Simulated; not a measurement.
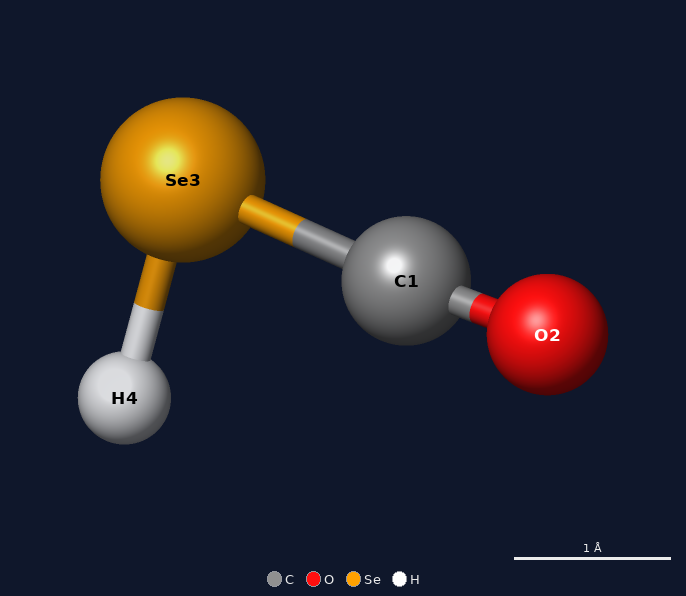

The atoms are numbered. Charge +1, singlet. The computed structure is the end point of a PBE0-D4/def2-TZVP optimisation. No frequency run is at hand to confirm it as a minimum.

**Describe the coordination of atom 3.**

Se3 has 2 neighbours (C1 at 1.80, H4 at 1.48 Å); the arrangement is bent.

**What is the geometry at C1?**

C1 has 2 neighbours (O2 at 1.12, Se3 at 1.80 Å); the arrangement is linear.

Timing: the PBE0-D4/def2-TZVP run behind this (4 atoms in its input) needed 8 s (wall time) on 2 threads of Intel Xeon Platinum 8488C. The host was shared, and the program was a development build.
